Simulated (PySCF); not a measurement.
# One shape, several levels: C5H11NO (n,n-dimethylpropionamide)

Aim: a comparison of 6 runs (BHLYP/6-31G*, BLYP/6-31G*, M06-L/6-31G*, PBE/6-31G*, PBE0/6-31G*, r2SCAN/6-31G*) of C5H11NO (n,n-dimethylpropionamide). 

The results are computed with PySCF 2.14.0.

### Step 1. Starting point

The species is C5H11NO (18 atoms), typed as a singlet with charge 0. As SMILES, `CCC(=O)N(C)C`. The coordinates come from a GFN2-xTB relaxation.

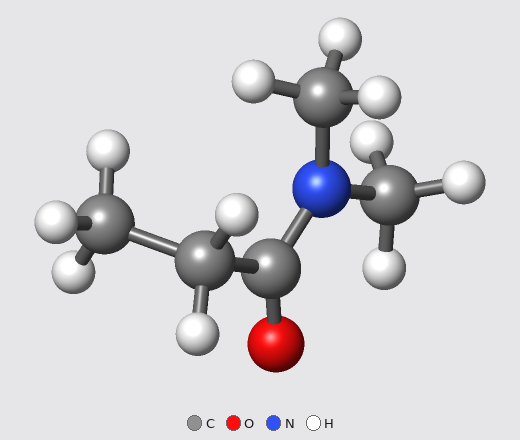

The structure, seen from a chosen angle (carbon grey, oxygen red, nitrogen blue, hydrogen white).

### Step 2. The energy at BHLYP/6-31G(d) (spherical functions) (run 1)

The input, input.py:

```python
from pyscf import gto, dft

molecule = gto.M(
    atom='''
C      1.739625    -3.501474    -2.028073
C      2.551036    -0.783821    -1.474440
C      0.278281     0.971414    -1.525066
O     -0.355703     2.029188    -3.467062
N     -1.039822     1.264850     0.653033
C     -3.117368     3.039379     0.707910
C     -0.387545     0.174535     3.065230
H      0.784860    -3.581768    -3.845366
H      3.382912    -4.734747    -2.096009
H      0.448791    -4.211859    -0.593620
H      3.564326    -0.662141     0.313789
H      3.810519    -0.151632    -2.979852
H     -3.348765     3.805398    -1.186313
H     -2.718636     4.577087     2.028375
H     -4.858637     2.090680     1.281782
H     -2.109482    -0.032144     4.178373
H      0.918331     1.391349     4.115540
H      0.457200    -1.684275     2.851767
''',
    verbose=3,
    charge=0,
    basis='6-31g*',
    unit='bohr',
    max_memory=1860,
)

mf = dft.RKS(molecule, xc='bhandhlyp')
mf.grids.level = 5
mf.conv_tol = 1e-10
mf.kernel()
if not mf.converged:
    mf = mf.newton().run(mf.mo_coeff, mf.mo_occ)

energy = mf.e_tot
print('E = %.10f Eh' % energy)
```

On the command line:

```sh
$ OMP_NUM_THREADS=1 python input.py
```

The log of the run:

```text
converged SCF energy = -326.933953902414
E = -326.9339539024 Eh
```

It took 94 s on 1 thread of Arm Neoverse N1, shared host; peak memory 0.7 GiB.

### Step 3. The energy at BLYP/6-31G(d) (spherical functions) (run 2)

The input, geometry.xyz:

```xyz
18

C      0.920570    -1.852900    -1.073210
C      1.349950    -0.414780    -0.780240
C      0.147260     0.514050    -0.807030
O     -0.188230     1.073800    -1.834690
N     -0.550250     0.669330     0.345570
C     -1.649640     1.608370     0.374610
C     -0.205080     0.092360     1.622050
H      0.415330    -1.895390    -2.034880
H      1.790160    -2.505520    -1.109160
H      0.237490    -2.228820    -0.314130
H      1.886160    -0.350390     0.166050
H      2.016440    -0.080240    -1.576870
H     -1.772090     2.013730    -0.627770
H     -1.438640     2.422090     1.073370
H     -2.571080     1.106340     0.678290
H     -1.116290    -0.017010     2.211100
H      0.485960     0.736270     2.177850
H      0.241940    -0.891280     1.509090
```

The input, calc.py:

```python
from pyscf import gto, dft

mol = gto.M(
    atom='geometry.xyz',
    max_memory=1860,
    basis='6-31g*',
    charge=0,
    verbose=3,
)

myscf = dft.RKS(mol)
myscf.xc = 'blyp'
myscf.conv_tol = 1e-10
myscf.grids.level = 5
myscf.kernel()
if not myscf.converged:
    myscf = myscf.newton().run(myscf.mo_coeff, myscf.mo_occ)

e_final = myscf.e_tot
print('Final energy', e_final)
```

On the command line:

```sh
$ OMP_NUM_THREADS=1 python calc.py
```

The log of the run:

```text
converged SCF energy = -326.972954062477
Final energy -326.9729540624772
```

Run time: 1.8 min. Hardware: 1 thread of Arm Neoverse N1, shared host; peak memory 0.7 GiB.

Runs 3 to 5 aren't shown in full; the table further down has their settings and results.

### Step 4. The energy at r2SCAN/6-31G(d) (spherical functions) (run 6)

The input, job.py:

```python
# CCC(=O)N(C)C
from pyscf import gto, dft

mol = gto.Mole()
mol.atom = [
    ('C', (0.920570, -1.852900, -1.073210)),
    ('C', (1.349950, -0.414780, -0.780240)),
    ('C', (0.147260, 0.514050, -0.807030)),
    ('O', (-0.188230, 1.073800, -1.834690)),
    ('N', (-0.550250, 0.669330, 0.345570)),
    ('C', (-1.649640, 1.608370, 0.374610)),
    ('C', (-0.205080, 0.092360, 1.622050)),
    ('H', (0.415330, -1.895390, -2.034880)),
    ('H', (1.790160, -2.505520, -1.109160)),
    ('H', (0.237490, -2.228820, -0.314130)),
    ('H', (1.886160, -0.350390, 0.166050)),
    ('H', (2.016440, -0.080240, -1.576870)),
    ('H', (-1.772090, 2.013730, -0.627770)),
    ('H', (-1.438640, 2.422090, 1.073370)),
    ('H', (-2.571080, 1.106340, 0.678290)),
    ('H', (-1.116290, -0.017010, 2.211100)),
    ('H', (0.485960, 0.736270, 2.177850)),
    ('H', (0.241940, -0.891280, 1.509090)),
]
mol.max_memory = 1860
mol.charge = 0
mol.basis = '6-31g*'
mol.verbose = 3
mol.build()

mf = dft.RKS(mol, xc='r2scan')
mf.conv_tol = 1e-10
mf.grids.level = 5
mf.kernel()
if not mf.converged:
    mf = mf.newton().run(mf.mo_coeff, mf.mo_occ)

etot = mf.e_tot
print('Final energy', etot)
```

On the command line:

```sh
$ OMP_NUM_THREADS=1 python job.py
```

The log of the run:

```text
converged SCF energy = -326.934782358711
Final energy -326.9347823587112
```

Run time: 3.4 min. Hardware: 1 thread of Arm Neoverse N1, shared host; peak memory 0.76 GiB.

### Step 5. The series

```
run                                level  energy (Eh)  dipole moment (D)  HOMO energy (eV)  LUMO energy (eV)  wall time
  1   BHLYP/6-31G* (spherical functions)  -326.933954               3.75             -7.84              2.40       94 s
  2    BLYP/6-31G* (spherical functions)  -326.972954               3.46             -4.82              0.34    1.8 min
  3   M06-L/6-31G* (spherical functions)  -327.086883               3.51             -5.44              0.37    3.4 min
  4     PBE/6-31G* (spherical functions)  -326.709384               3.47             -4.98              0.19       99 s
  5    PBE0/6-31G* (spherical functions)  -326.750307               3.63             -6.59              1.21       94 s
  6  r2SCAN/6-31G* (spherical functions)  -326.934782               3.60             -5.39              0.36    3.4 min
```

### Step 6. Outcome

| quantity | value |
| --- | --- |
| run 6: total energy | -326.93478 Eh |
| run 6: dipole moment | 3.60 D |
| run 6: HOMO energy | -5.39 eV |
| run 6: LUMO energy | 0.36 eV |
| run 6: HOMO–LUMO gap | 5.75 eV |

In words: The dipole moment runs from 3.46 D (BLYP/6-31G*) to 3.75 D (BHLYP/6-31G*). The HOMO–LUMO gap runs from 5.17 eV (BLYP/6-31G*) to 10.24 eV (BHLYP/6-31G*). Totals of different functionals can't be ranked against each other. All runs together took 13 min, the longest 3.4 min.
